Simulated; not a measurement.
**CH₂MgSi: density, localisation and related maps**

Input file:

```
crystal:
  periodic: [false, false, false]
  atoms:
    - {symbol: C, position_ang: [0.362617, 0.542839, 0.304189]}
    - {symbol: Mg, position_ang: [-1.298555, -1.592434, -1.691574]}
    - {symbol: Si, position_ang: [1.007739, -0.296423, -1.064540]}
    - {symbol: H, position_ang: [1.046806, 1.203282, 0.844648]}
    - {symbol: H, position_ang: [-0.628578, 0.537815, 0.744847]}
basis:
  gaussian: {orbitals: def2-TZVPD}
total_charge: 0
hamiltonian: {xc: pbe0}
output: {forces: true, orbitals: {seedname: orbitals}}
```

Command:

```sh
dft run input.yaml --threads 2 --pin off --max-ram 4350MiB --events-out events.jsonl --progress --plain --runs-dir runs
```

Geometry: PBE0-D4/def2-TZVP.

Theory: isolated molecule in a Gaussian basis; Kohn-Sham density functional theory, functional PBE0.

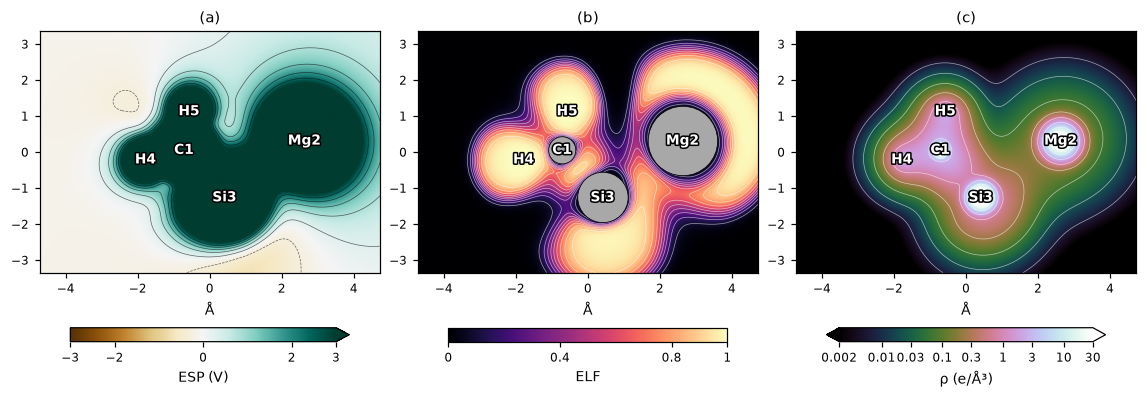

Figure 1. (a) molecular electrostatic potential; (b) electron localisation function; (c) total electron density on the molecular plane. Grey discs cover the atomic cores in the ELF map.

Q: Interpret the plot.

A: Atoms in the plane: C, Mg, Si and H.
C–Si (1.73 Å): the density is about 1.1 e/Å³ at the midpoint; the ELF peaks at about 0.90 between the atoms; a covalent bond.
Mg–Si (2.72 Å): ρ is about 0.21 e/Å³ halfway, with its minimum of 0.18 e/Å³ about 1.1 Å from Mg; the ELF peaks at about 0.80 in the valence shell of Si, 1.3 Å from its nucleus, and is about 0.75 at the midpoint.
C–H (1.08 Å): ρ at the midpoint is about 2 e/Å³; the ELF climbs to about 1 towards the hydrogen, as it does in any bond to H: an ordinary covalent bond to hydrogen.
In this plane, outside the dense part of the molecule, the potential is most negative (−0.7 V) near Si3.

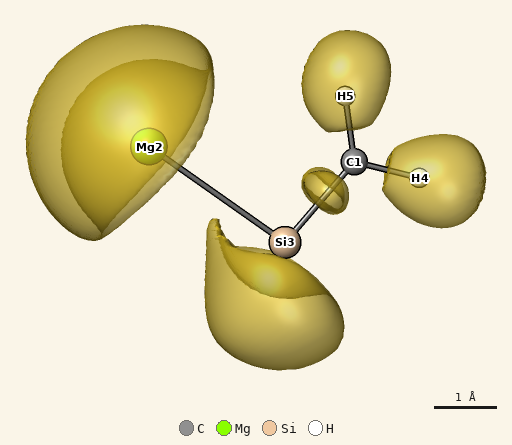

Figure 2. Isosurface of the electron localisation function at 0.85 (yellow), seen across its widest extent. Only the valence region is drawn (cores and ρ < 0.01 e/Å³ removed).

Q: What do the ELF domains correspond to?

A: The surface consists of one region between bonded C–Si atoms (shared pairs), two regions around hydrogen nuclei, one lobe on Si, pointing away from the bonds (lone pairs) and one region wrapped around Mg (its valence shell).

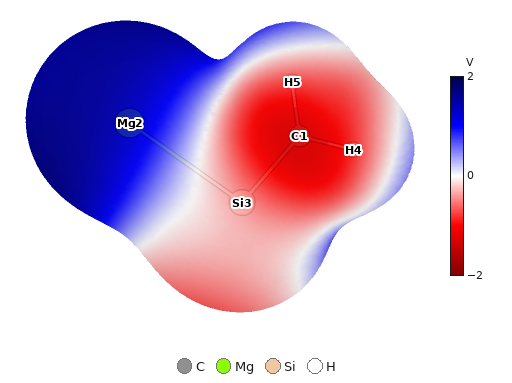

Figure 3. The molecular electrostatic potential painted on the density surface at 0.002 e/bohr³, seen across its widest extent; red is negative and blue positive.

Q: Where is the surface potential most negative and most positive?

A: The most negative region (about −1.2 V) lies over C1 and Si3, the most positive (about +1.7 V) over Mg2.

Q: What dipole moment does the calculation give?

A: Its dipole moment is 3.15 D.

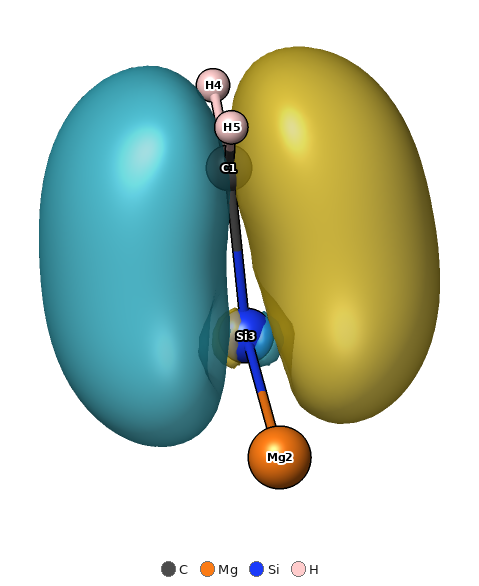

Figure 4. The HOMO−1 at ±0.1 Å⁻³ᐟ² (yellow and cyan are the two phases), seen at an oblique angle.

Q: What is the character of this orbital?

A: By Hirshfeld shares it lies mainly on C1 (about 45 %) and Si3 (about 40 %); it changes sign across the molecular plane (π type); π-bonding across C1–Si3. Its energy is −6.12 eV.

Time and hardware: the run behind this (5 atoms in its input) needed 2 s of wall time on 2 threads of Arm Neoverse V1. The host was shared with other jobs. The program was a development build.
